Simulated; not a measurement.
# What InH (model cell, started as CsCl type) distorts into

Wanted: the energy along a soft mode of InH (model cell, started as CsCl type) and the structure at the end.

Calculated with an electronic-structure code; DFT PBE, scalar-relativistic, plane waves, PAW.

The structure was built from a prototype and need not be the compound's stable phase.

### Step 1. Starting point

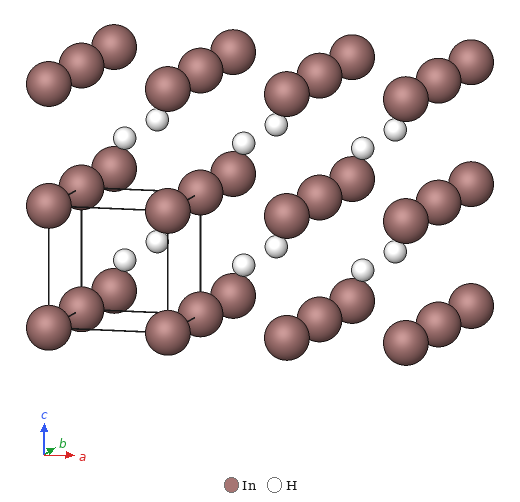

The starting structure, seen slightly off an axis (indium brown, hydrogen white). 3×2×2 cells are drawn. Some periodic images of atoms are drawn too.

### Step 2. Phonons on a q mesh

The cell comes from relaxations at this level that are not shown. Stability and thermal properties need the whole zone. Linear response on a 4×4×4 q mesh gives force constants as far as a supercell of that size would.

input.yaml reads:

```yaml
crystal:
  lattice:
    - [3.1749981601, 0.0, 0.0]
    - [0.0, 3.1749981601, 0.0]
    - [0.0, 0.0, 3.1749981601]
  atoms:
    - { symbol: In, position: [0.0, 0.0, 0.0] }
    - { symbol: H, position: [0.5, 0.5, 0.5] }
kpoints:
  mp_grid: { grid: [12, 12, 12] }
hamiltonian:
  xc: pbe
scf:
  occupations: { method: methfessel_paxton, width: 0.15 }
output:
  eigenvalues: true
phonons:
  method: dfpt
  qmesh: [4, 4, 4]
  temperatures: { t_max: 1000, t_step: 50 }
  qpath:
    path:
      - [[0.0, 0.0, 0.0], [0.0, 0.5, 0.0], [0.5, 0.5, 0.0], [0.0, 0.0, 0.0], [0.5, 0.5, 0.5], [0.0, 0.5, 0.0]]
      - [[0.5, 0.5, 0.5], [0.5, 0.5, 0.0]]
    npoints: 10
```

Command:

```sh
$ dft run input.yaml --threads 4 --pin off --max-ram 7168MiB --backend cpu --events-out ev --progress --plain --runs-dir out
```

Numbers of over 12 decimals in the logs are rounded to 6 here.

The program printed:

```text
Engine: dft, aarch64-unknown-linux-gnu
Pseudopotentials: kind: paw
Pseudopotential: In, paw, valence charge 13, recommended cutoff 420 eV (normal), In.paw
Pseudopotential: H, paw, valence charge 1, recommended cutoff 420 eV (normal), H.paw
Functional definition: PBE
  parameter kappa = 0.804
  parameter beta = 0.066725
  exchange = pbe_x(kappa = kappa, mu = beta*pi^2/3)
  correlation = pbe_c(beta = beta)
Crystal: 2 atoms, lattice volume = 32.006 Å³
Basis set: ecut = 420 eV, 619 PW (Γ), exchange–correlation on 48×48×48 points (8 copies of the dense FFT grid, shifted against one another)
Bands: 11, of which v1, the nominal top of the filled ones, is band 7 counted from 1 (6 counted from 0)
Symmetry: 48 space group operations
k-points: 84 of 1728
Non-local potential: In, projectors of the file, l = 0: 2, l = 1: 2, l = 2: 2, l = 3: 2
Non-local potential: H, projectors of the file, l = 0: 2, l = 1: 1
PAW form: soft (Blöchl's): semilocal exchange-correlation on the pseudo side does not see the compensation charge
PAW one-centre angular grid: In, 590 points (default); XC on 64 Gauss nodes
PAW one-centre angular grid: H, 110 points (default); XC on 64 Gauss nodes
Initial density: superposition of atomic densities (neutral atoms: chi_scale 0, normalization atom), corrected by the library's trained network
Initial wavefunctions: pseudopotential atomic-orbital guess
Functional: x = pbe(κ = 0.804, μ = 0.219515), c = pbe(β = 0.066725)
SCF iter   1: F=—  HF=-5612.605714 eV  |F-HF|=—  |Δ(HF+E_count)|=         —  Δρ=1.94e-3  dr2=1.71e-3  ethr=1.77e-3  ⟨swp⟩=5.0  Hψ=5249  notcnv=0
preconditioner: auto → none  [insulator: Δε(μ)=0.147 eV  Ē_g=17.421 eV  σ=0.150 eV  W_gap=0.65  n_scr=6 (ndim 8)  ℏωp=24.6 eV  f_vac=0.000  D(μ)=0.25/eV (n_scr^D=0)  ε∞_Penn≈3.0]
SCF iter   2: F=—  HF=-5612.604680 eV  |F-HF|=—  |Δ(HF+E_count)|=   1.03e-3  S|Δr|=    0.00e0  Δρ=3.83e-4  dr2=1.75e-5  ethr=1.22e-5  ⟨swp⟩=1.3  Hψ=1664  notcnv=0
SCF iter   3: F=—  HF=-5612.604723 eV  |F-HF|=—  |Δ(HF+E_count)|=   4.24e-5  S|Δr|=    0.00e0  Δρ=1.98e-4  dr2=4.62e-6  ethr=1.25e-7  ⟨swp⟩=2.4  Hψ=1274  notcnv=0
SCF iter   4: F=—  HF=-5612.604739 eV  |F-HF|=—  |Δ(HF+E_count)|=   1.58e-5  S|Δr|=    0.00e0  Δρ=3.19e-5  dr2=1.59e-7  ethr=3.30e-8  ⟨swp⟩=2.0  Hψ=1089  notcnv=0
SCF iter   5: F=—  HF=-5612.604739 eV  |F-HF|=—  |Δ(HF+E_count)|=   5.84e-7  S|Δr|=    0.00e0  Δρ=4.76e-6  dr2=4.50e-9  ethr=1.13e-9  ⟨swp⟩=2.0  Hψ=1492  notcnv=0
SCF iter   6: F=—  HF=-5612.604739 eV  |F-HF|=—  |Δ(HF+E_count)|=   7.44e-9  S|Δr|=    0.00e0  Δρ=6.66e-7  dr2=1.16e-10  ethr=3.21e-11  ⟨swp⟩=2.1  Hψ=1159  notcnv=0
SCF iter   7: F=-5612.604739 eV  HF=-5612.604739 eV  |F-HF|=1.82e-12  |Δ(HF+E_count)|=  4.18e-11  S|Δr|=    0.00e0  Δρ=1.31e-7  dr2=1.77e-12  ethr=1.00e-12  ⟨swp⟩=6.1  Hψ=3959  notcnv=0
SCF 1 converged in 7 iterations: F = -5612.604739 eV  dr2 = 1.77e-12
  greatest PAW one-centre occupation: 0.983 electrons in one spin orbital (limit 2), on the In atom at site 0 (counted from 0), in its partial waves of l = 2
Initial density: read from a saved state, or passed on in memory by an earlier SCF of this step, an earlier step, the calling program or the single point that the run made first
iter 1 solved again at ethr=6.75e-8 eV; its pass at ethr=3.10e-3 eV (dr2=9.45e-6 eV) is discarded
SCF iter   1: F=—  HF=-5612.604739 eV  |F-HF|=—  |Δ(HF+E_count)|=         —  Δρ=6.69e-7  dr2=6.84e-11  ethr=6.75e-8  ⟨swp⟩=3.3  Hψ=7803  notcnv=0
eigensolver tolerance schedule: the retry pair's looser diagonalisation over-reported the residual by 138234.33 of it (diagonalisation noise at an unbounded share of the residual, at the tolerance the schedule requests for it); recorded, not acted on — ethr = c·dr2/N_el stays at c = 1.0e-1
preconditioner: auto → none  [insulator: Δε(μ)=0.134 eV  Ē_g=17.445 eV  σ=0.150 eV  W_gap=0.62  n_scr=6 (ndim 8)  ℏωp=24.6 eV  f_vac=0.000  D(μ)=0.26/eV (n_scr^D=0)  ε∞_Penn≈3.0]
SCF iter   2: F=—  HF=-5612.604739 eV  |F-HF|=—  |Δ(HF+E_count)|=   3.59e-7  S|Δr|=    0.00e0  Δρ=5.10e-7  dr2=5.45e-11  ethr=1.00e-12  ⟨swp⟩=2.8  Hψ=1913  notcnv=0
SCF iter   3: F=—  HF=-5612.604739 eV  |F-HF|=—  |Δ(HF+E_count)|=  2.73e-11  S|Δr|=    0.00e0  Δρ=2.41e-7  dr2=1.17e-11  ethr=1.00e-12  ⟨swp⟩=1.0  Hψ=936  notcnv=0
SCF iter   4: F=-5612.604739 eV  HF=-5612.604739 eV  |F-HF|=1.82e-12  |Δ(HF+E_count)|=  4.55e-12  S|Δr|=    0.00e0  Δρ=7.10e-8  dr2=9.17e-13  ethr=1.00e-12  ⟨swp⟩=2.8  Hψ=2787  notcnv=0
SCF 2 converged in 4 iterations: F = -5612.604739 eV  dr2 = 9.17e-13
phonons: the bands overlap, so this run is a metal and interpolates without the dipole-dipole term. If the crystal is really an insulator or semiconductor, its LO-TO splitting is missing
NSCF: frozen V_eff on 84 k-points
NSCF: frozen V_eff on 196 k-points
DFPT response loops at q = (0, 0, 0) (fractional): preconditioner auto → Kerker (q_TF=auto, 2.377 Å⁻¹) (partly filled bands, converged f_vac=0.000); β = 1.00, the filter's whole step (`scf.mixing.beta` (0.50) is not read by the response loops under this deck's `scf.mixing.preconditioner`; to damp them name `kerker` or `kerker_dos`, under which they read `scf.mixing.beta`, and type it under 1.00, their step now; both keys bind the ground state too); Broyden in place of MSR1
NSCF: frozen V_eff on 1176 k-points
DFPT response loops at q = (0, 0, 0.25) (fractional): mixed as the last ones told, above
NSCF: frozen V_eff on 686 k-points
DFPT response loops at q = (0, 0, -0.5) (fractional): mixed as the last ones told, above
NSCF: frozen V_eff on 2016 k-points
DFPT response loops at q = (0, 0.25, 0.25) (fractional): mixed as the last ones told, above
NSCF: frozen V_eff on 1176 k-points
DFPT response loops at q = (0, 0.25, -0.5) (fractional): mixed as the last ones told, above
NSCF: frozen V_eff on 686 k-points
DFPT response loops at q = (0, -0.5, -0.5) (fractional): mixed as the last ones told, above
NSCF: frozen V_eff on 1872 k-points
DFPT response loops at q = (0.25, 0.25, 0.25) (fractional): mixed as the last ones told, above
NSCF: frozen V_eff on 2016 k-points
DFPT response loops at q = (0.25, 0.25, -0.5) (fractional): mixed as the last ones told, above
NSCF: frozen V_eff on 1176 k-points
DFPT response loops at q = (0.25, -0.5, -0.5) (fractional): mixed as the last ones told, above
NSCF: frozen V_eff on 392 k-points
DFPT response loops at q = (-0.5, -0.5, -0.5) (fractional): mixed as the last ones told, above
SCF converged after 7 iterations
Stability not checked: this state was not tested for a lower state beside it, because cold or Methfessel-Paxton smearing, or corrected tetrahedra, fill the levels in a way that the test cannot read (fill_not_monotonic; see scf.lower_state_search)
Free energy (F): -5612.604739 eV
Harris-Foulkes:  -5612.604739 eV  (|F-HF|=1.82e-12)
Internal energy: -5612.605371 eV  (E = F + TS)
E sigma→0 (E₀):  -5612.604897 eV
Entropy (-TS):   0.000632 eV (0.316 meV/atom)
Fermi energy:    8.221120 eV
Step filling:    the computed levels leave a gap of 0.0000 eV = 0.0 smearing widths at the electron count; against every level under it full and every level over it empty, smearing changes F+E_penalty+E_count by +0.152 meV and its σ→0 estimate by -6.26e-3 meV
--- Per-component energies (eV) ---
  E_band       = -46.360029
  E_kinetic    = 252.325803
  E_local      = -1173.053505  (includes V_loc(G=0)·N_el)
  E_nonlocal   = 367.431638
  E_hartree    = 457.742422
  E_xc         = -224.376772
  E_vxc        = -110.695945  (∫ρ·V_xc dr)
  E_paw        = -4151.607060  (= ΣΔE_a)
  E_vpaw       = -297.851884  (= ΣTr[D̂ρ^β])
  E_aug_tail   = -0.000990  (compensation charges beyond the density's cutoff)
  E_ewald      = -1141.066908
  E_smearing   = 0.000632  (= −TS)
  E_closure    = 0.000000  (closes the sum)
  Σ components = -5612.604739   (vs F -5612.604739, Δ=0.00e0)
--- Band table (eV; the first three rows and the last of 84) ---
  k-point 0: bands = [... 3 lower, -6.1939, -6.1939, -1.3108, 10.4287, 14.2470, 14.2470, 14.2470, 17.6213]
  k-point 1: bands = [... 3 lower, -6.2039, -6.1931, -1.2021, 10.0331, 13.7002, 14.3708, 14.3708, 17.6932]
  k-point 2: bands = [... 3 lower, -6.2309, -6.1908, -0.8743, 8.8746, 13.1618, 14.7348, 14.7348, 17.9098]
  k-point 83: bands = [... 3 lower, -6.0398, -6.0398, 6.9288, 9.7153, 9.8973, 9.8973, 9.8973, 13.9950]
--- Phonons (Γ-DFPT): 2 representative perturbations + reference (Σ response iterations 6) ---
  ASR residual: 8.196e-5 → 0.000e0 eV/Å²; symmetrization residual: 3.856e-7 eV/Å²
  ASR residual per site (eV/Å²): 8.20e-5 1.75e-5
  Γ frequencies (cm⁻¹): -528.58 -528.58 -528.58 0.00 0.00 0.00
--- Phonons (arbitrary-q DFPT): 10 irreducible q on the 4×4×4 mesh ---
  q = [0.0000, 0.0000, 0.0000] (star 1, of the zone-centre solve; hermiticity 7.51e-7, symmetrization 5.92e-12): -528.58 -528.58 -528.58 -0.00 0.00 0.00
  q = [0.0000, 0.0000, 0.2500] (star 6, 4 solved perturbations in 1848 linear systems a pass and spin channel, the states on 588 of 1728 k-point pairs; hermiticity 2.55e-7, symmetrization 3.60e-12): -317.43 -317.43 -82.00 -29.46 -29.46 89.21
  q = [0.0000, 0.0000, -0.5000] (star 3, 4 solved perturbations in 1078 linear systems a pass and spin channel, the states on 343 of 1728 k-point pairs; hermiticity 1.33e-14, symmetrization 3.62e-13): -147.07 -147.07 -61.04 -61.04 114.70 124.11
  q = [0.0000, 0.2500, 0.2500] (star 12, 4 solved perturbations in 3108 linear systems a pass and spin channel, the states on 1008 of 1728 k-point pairs; hermiticity 2.64e-7, symmetrization 1.87e-12): -402.87 -126.14 36.68 38.59 73.51 103.73
  q = [0.0000, 0.2500, -0.5000] (star 12, 6 solved perturbations on 588 of 1728 k-point pairs; hermiticity 1.79e-7, symmetrization 2.37e-14): -383.66 -208.09 -64.24 70.48 115.22 148.05
  q = [0.0000, -0.5000, -0.5000] (star 3, 4 solved perturbations in 1078 linear systems a pass and spin channel, the states on 343 of 1728 k-point pairs; hermiticity 1.20e-7, symmetrization 2.08e-13): -396.67 -396.67 -67.66 107.74 107.74 276.13
  q = [0.2500, 0.2500, 0.2500] (star 8, 2 solved perturbations on 936 of 1728 k-point pairs; hermiticity 3.20e-7, symmetrization 6.00e-13): -274.54 -274.54 71.37 71.95 71.95 233.09
  q = [0.2500, 0.2500, -0.5000] (star 12, 4 solved perturbations in 3108 linear systems a pass and spin channel, the states on 1008 of 1728 k-point pairs; hermiticity 3.64e-8, symmetrization 2.56e-12): -315.05 -261.66 -179.17 40.63 68.35 109.19
  q = [0.2500, -0.5000, -0.5000] (star 6, 4 solved perturbations in 1848 linear systems a pass and spin channel, the states on 588 of 1728 k-point pairs; hermiticity 3.60e-8, symmetrization 5.09e-14): -360.94 -360.94 -170.93 26.40 101.81 101.81
  q = [-0.5000, -0.5000, -0.5000] (star 1, 2 solved perturbations on 196 of 1728 k-point pairs; hermiticity 2.38e-14, symmetrization 2.89e-12): -209.05 -209.05 -209.05 89.82 89.82 89.82
  sum rule: each row above includes the acoustic sum rule's correction from the zone centre's row sums; it moved no ω² by more than (2.17 cm⁻¹)²
  mesh force constants: q→R imaginary residual 1.38e-18; ASR residual 8.196e-5 → 0.000e0 eV/Å²; symmetrization residual 1.110e-15 eV/Å²
  interpolated dispersion: 62 rows × 6 modes
  density of states and harmonic sums: on the 20×20×20 q-mesh, interpolated from the force constants of a 4×4×4 supercell (no non-analytic term)
  largest difference from the sums on the solved wave vectors: F 2.24e-2 eV, S 3.12e-5 and C_V 1.16e-5 eV/K
  zero-point energy: 0.016961 eV/cell   skipped modes (ω ≤ 0): 903, of them read as no rigid motion or as one in doubt: 900 (3.071e0 modes/cell left out, lowest -528.58 cm⁻¹)   left out of the sums: 5.12e-1 of the cell's modes: C_V's classical limit lies that fraction below 3 k_B per atom; for a crystal, a wire or a layer, F and S can be off by more, and a phonons.interpolated_qmesh denser along its periods is the remedy for the sampling
```

Elapsed: 2.2 min, on 4 threads of Arm Neoverse V1, shared host; peak memory 1.1 GiB; 8.5 min of CPU time.

This step gave:

```
volume per atom                                         : 16.00 Å³
gap on the k-mesh                                       : 0 eV
sum-rule residual before enforcement                    : 8.20e-5 eV/Å²
lowest frequency on the path                            : -528.6 cm⁻¹
point group                                             : m-3m
highest frequency on the path or at a solved wavevector : 276.1 cm⁻¹
highest optical mode at the zone centre (no LO-TO term) : -528.6 cm⁻¹
lowest optical zone-centre mode                         : -528.6 cm⁻¹
lowest mode on the q mesh (acoustic modes at Γ apart)   : -528.6 cm⁻¹
```

Frequencies (cm⁻¹) solved at each irreducible wavevector; negative means imaginary. Frequencies by wavevector, by row:

```tsv
q in reciprocal lattice units	star	mode 1	mode 2	mode 3	mode 4	mode 5	mode 6
0 0 0	1	-528.6	-528.6	-528.6	0	0	0
0 0 0.25	6	-317.4	-317.4	-82	-29.5	-29.5	89.2
0 0 -0.5	3	-147.1	-147.1	-61	-61	114.7	124.1
0 0.25 0.25	12	-402.9	-126.1	36.7	38.6	73.5	103.7
0 0.25 -0.5	12	-383.7	-208.1	-64.2	70.5	115.2	148.1
0 -0.5 -0.5	3	-396.7	-396.7	-67.7	107.7	107.7	276.1
0.25 0.25 0.25	8	-274.5	-274.5	71.4	72	72	233.1
0.25 0.25 -0.5	12	-315.1	-261.7	-179.2	40.6	68.3	109.2
0.25 -0.5 -0.5	6	-360.9	-360.9	-170.9	26.4	101.8	101.8
-0.5 -0.5 -0.5	1	-209.1	-209.1	-209.1	89.8	89.8	89.8
```

Interpolated from a 4×4×4 q mesh. The phonon branches at the labelled points (cm⁻¹):

```tsv
point	branch 1	branch 2	branch 3	branch 4	branch 5	branch 6
Γ	-529	-529	-529	0	0	0
X	-147	-147	-61	-61	115	124
M	-397	-397	-68	108	108	276
Γ	-529	-529	-529	0	0	0
R	-209	-209	-209	90	90	90
X	-147	-147	-61	-61	115	124
jump to R	-209	-209	-209	90	90	90
M	-397	-397	-68	108	108	276
```

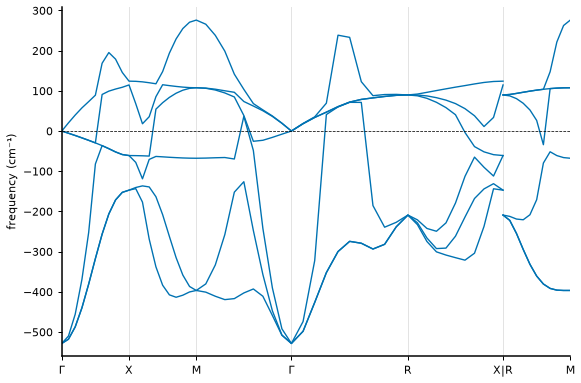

Phonon branches along the path.

Symmetry leaves 10 wavevectors to solve. The lowest mode among them, the acoustic zeros apart, lies at Γ and is imaginary, 528.6i cm⁻¹, so the energy falls along it.

### Step 3. The mode frozen in, largest atomic shift 0 Å

The mode followed lies at Γ with frequency 528.6i cm⁻¹ and is 3-fold degenerate, the softest among the wavevectors solved. At small amplitude the distorted cell has space group no. 160 by a symmetry search on the positions. The undistorted cell that holds it gives the zero of energy on the same k mesh.

input.yaml, the sections that differ from step 2:

```yaml
output:
  forces: true
  stress: true
  eigenvalues: true
# crystal, kpoints, hamiltonian, scf: as in step 2
# phonons: removed
```

The program printed:

```text
[...]
Crystal: 2 atoms, lattice volume = 32.006 Å³
Basis set: ecut = 420 eV, 619 PW (Γ), exchange–correlation on 48×48×48 points (8 copies of the dense FFT grid, shifted against one another)
Bands: 11, of which v1, the nominal top of the filled ones, is band 7 counted from 1 (6 counted from 0)
Symmetry: 48 space group operations
[...]
k-points: 84 of 1728
[...]
--- Band table (eV; the first three rows and the last of 84) ---
  k-point 0: bands = [... 3 lower, -6.1939, -6.1939, -1.3107, 10.4287, 14.2470, 14.2470, 14.2470, 17.6214]
  k-point 1: bands = [... 3 lower, -6.2039, -6.1931, -1.2021, 10.0331, 13.7003, 14.3708, 14.3708, 17.6932]
  k-point 2: bands = [... 3 lower, -6.2309, -6.1908, -0.8743, 8.8746, 13.1618, 14.7348, 14.7348, 17.9098]
  k-point 83: bands = [... 3 lower, -6.0398, -6.0398, 6.9288, 9.7153, 9.8973, 9.8973, 9.8973, 13.9950]
[key lines of the parts left out:]
SCF converged after 5 iterations
Free energy (F): -5612.604739 eV
Fermi energy:    8.221140 eV
P = ⅓ Tr σ = -0.0053 GPa (-0.053 kbar)
```

It took 0.58 s on 4 threads; peak memory 0.3 GiB; 1.8 s of CPU time.

Numbers from this step:

```
pressure                         : -0.005335 GPa
energy from the undistorted cell : 0 meV/atom
```

The run ends at a pressure of -0.01 GPa.

### Step 4. The mode frozen in, largest atomic shift 0.6 Å

The atoms are moved along the unstable eigenvector, the largest shift by 0.6 Å, with the cell fixed.

input.yaml, the sections that differ from step 3:

```yaml
crystal:
  lattice:
    - [3.1749981601, 0.0, 0.0]
    - [0.0, 3.1749981601, 0.0]
    - [0.0, 0.0, 3.1749981601]
  atoms:
    - { symbol: In, position: [0.0009578504, -0.0009578504, -0.0009578504] }
    - { symbol: H, position: [0.3908943741, 0.6091056259, 0.6091056259] }
# kpoints, hamiltonian, scf, output: as in step 3
```

The program printed:

```text
[...]
Crystal: 2 atoms, lattice volume = 32.006 Å³
Basis set: ecut = 420 eV, 619 PW (Γ), exchange–correlation on 48×48×48 points (8 copies of the dense FFT grid, shifted against one another)
Bands: 11, of which v1, the nominal top of the filled ones, is band 7 counted from 1 (6 counted from 0)
Symmetry: 6 space group operations
[...]
k-points: 189 of 1728 (time reversal used)
[...]
--- Band table (eV; the first three rows and the last of 189) ---
  k-point 0: bands = [... 3 lower, -6.1372, -6.1196, -1.4619, 9.9757, 14.3792, 14.3792, 15.2814, 17.4412]
  k-point 1: bands = [... 3 lower, -6.1422, -6.1245, -1.3552, 9.6909, 13.6075, 14.5004, 15.4486, 17.5122]
  k-point 2: bands = [... 3 lower, -6.1674, -6.1262, -1.0336, 8.7256, 12.9212, 14.8558, 15.7017, 17.7257]
  k-point 188: bands = [... 3 lower, -5.9644, -5.9644, 6.3816, 9.7131, 9.8417, 9.8417, 10.0636, 14.1028]
[key lines of the parts left out:]
SCF converged after 6 iterations
Free energy (F): -5612.735817 eV
Fermi energy:    8.295067 eV
P = ⅓ Tr σ = 1.4218 GPa (14.218 kbar)
```

Wall time 1.7 s (4 threads); peak memory 0.37 GiB.

This step gave:

```yaml
pressure: 1.422 GPa
energy_from_the_undistorted_cell: -65.46 meV/atom
```

The energy, extrapolated to zero smearing, is -65.46 meV/atom against the undistorted cell.

The run ends at a pressure of 1.42 GPa, with forces up to 0.29 eV/Å.

### Step 5. Energy along the mode, all amplitudes (two of the runs are shown above)

An imaginary frequency means negative curvature, so the energy should fall and then rise again as anharmonic terms take over.

Numbers from this step:

- depth at the lowest point sampled: 65.46 meV/atom
- largest atomic shift at that point: 0.6 Å

The energy from the parent by largest atomic shift:

```tsv
largest atomic shift (Å)	energy from the parent (meV/atom)
0.000	0
0.040	-0.424
0.080	-1.67
0.140	-4.97
0.220	-11.7
0.320	-22.9
0.450	-41.5
0.600	-65.5
```

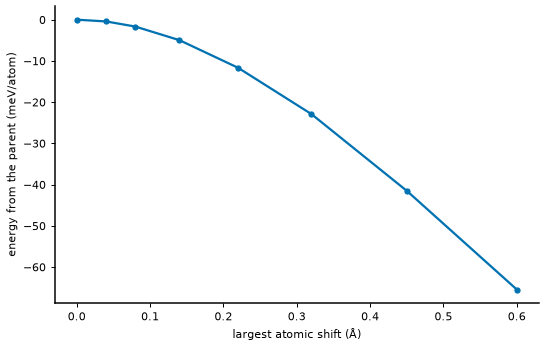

Energy from the parent, plotted against largest atomic shift.

Displacement at unit largest shift by atom:

```tsv
atom	x (Å)	y (Å)	z (Å)	size
In1	0.005	-0.005	-0.005	0.009
H2	-0.577	0.577	0.577	0.999
```

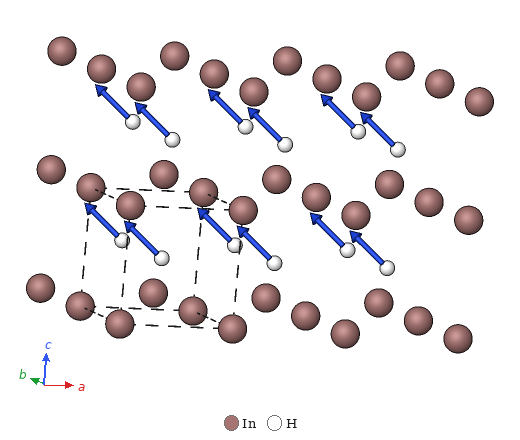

Displacement at unit largest shift as arrows, the longest 0.999 Å. 3×2×2 cells are drawn. Some periodic images of atoms are drawn too.

The lowest of the steps tried is the last one, at 0.6 Å, 65.5 meV/atom below the parent; the bottom of the well need not coincide with a step.

(Continued in part 2 of 2.)

[Logs are printed without paths, hosts, clocks, repeated set-up lines and the standing remarks that a program may print on its own settings, such as how far it seeks lower states.]

[Hosts, paths, dates, database ids (printed as entryN), source tags and the programs' standing remarks are cut or masked in the printed files.]
